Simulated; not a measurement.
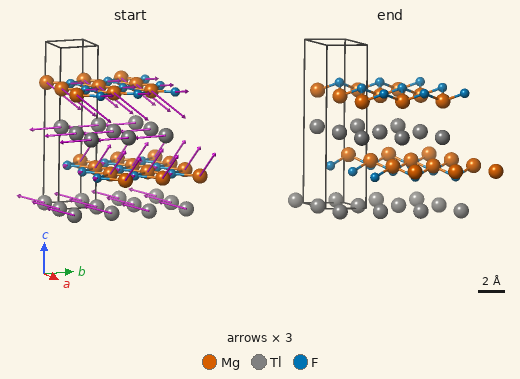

The structure of solid MgTlF (a generated structure, set up in P1) (coarse preliminary run) before (left) and after (right) a relaxation, at one scale. The purple arrows give the displacements (the part carried along by the change of the cell is left out), magnified 3 times.

A ball-and-stick model of the cell of the calculation, repeated 3 × 3 × 1 with one cell outlined, seen slightly off an axis.

Method: DFT PBE, scalar-relativistic, plane waves, PAW.

Input file:
```yaml
crystal:
  lattice:
    - [3.1252158483, 0.0223070291, 0.0633521613]
    - [0.0223070291, 3.1080129209, -0.0108575067]
    - [0.2523261682, -0.0432445082, 12.8147286034]
  atoms:
    - { symbol: Mg, position: [0.00853493, -0.0263970189, 0.2453754659] }
    - { symbol: Mg, position: [0.0136854093, 0.0365551185, 0.7470239724] }
    - { symbol: Tl, position: [0.0610032053, 0.0058036306, 0.0034600485] }
    - { symbol: Tl, position: [-0.030881784, 0.0568895782, 0.506687552] }
    - { symbol: F, position: [0.4692414198, 0.4382643275, 0.2453180559] }
    - { symbol: F, position: [0.4784168196, 0.4888843641, 0.7521349053] }
basis:
  ecutwfc: 420
kpoints:
  mp_grid: { grid: [8, 8, 2] }
hamiltonian:
  xc: pbe
scf:
  occupations: { method: gaussian, width: 0.2 }
  lower_state_search: "off"
output:
  forces: true
  stress: true
  eigenvalues: true
relax:
  adjacent_minimum: "off"
  f_tol: 0.025
  max_steps: 60
  cell: { stress_tol: 0.25 }
```

Command:
```bash
dft run input.yaml --threads 1 --pin off --max-ram 2048MiB --backend cpu --events-out ev --progress --plain --runs-dir out
```

Question: What changed between the two?

Answer: The run was cut off at its time limit before the relaxation converged, so the last structure is only a point on the way. After 10 geometry steps the energy has fallen by 0.767 eV per cell of the calculation. Largest force component: 0.23 eV/Å at the start, 0.25 eV/Å at the end. Pressure: 0.01 GPa at the start and −0.25 GPa at the end. The atom that moves furthest relative to the cell is Mg2 (1.15 Å roughly along [2 3 −1]). Largest moves by element: Mg 1.15 Å, Tl 0.90 Å, F 0.38 Å. The volume changes by −0.7 %, with a 3.126 → 3.215 Å (+2.9 %), b 3.108 → 3.193 Å (+2.7 %), c 12.817 → 13.004 Å (+1.5 %), α 90.4° → 91.3°, β 87.7° → 87.4°, γ 89.2° → 67.9°. Some distances before and after: Mg2–F6 2.403 → 3.578 Å, Mg1–F5 2.385 → 3.465 Å, Mg1–Tl4 3.355 → 2.853 Å, Mg1–F5 (another image) 2.204 → 2.056 Å. Bonds break: Mg1–F5 (2.39 → 3.47 Å), Mg2–F6 (2.40 → 3.58 Å). Bond angles that change, for instance: Mg2–F6–Mg2 169.9° → 115.5°, F6–Mg2–F6 169.9° → 115.5°, F5–Mg1–F5 171.3° → 121.0°. The space group stays P1 (No. 1).

Timing: the PBE cell relaxation behind this (6 atoms in its input) was stopped at its time limit after 5.2 min of wall time on one thread of Arm Neoverse V2, with a peak memory of 0.49 GiB. The host was shared with other jobs. The program was a development build.
